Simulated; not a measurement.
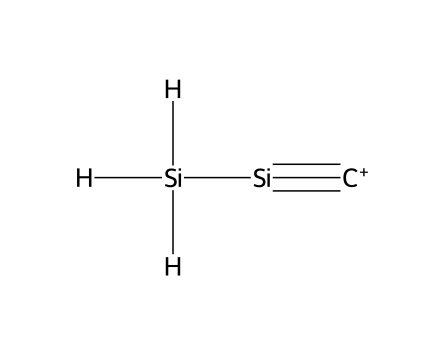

(Drawn from a calculation with the program.)

Skeletal drawing of a molecule. State: charge +1, singlet.

Write the SMILES.

[C+]#[Si][SiH3]

What is the molecular formula?

CH3Si2, charge +1.

Run time: the PBE0-D4/def2-TZVP relaxation behind this (6 atoms in its input) took 78 s of wall time on 2 threads of Arm Neoverse V2. The host was shared with other jobs. The program was a development build.
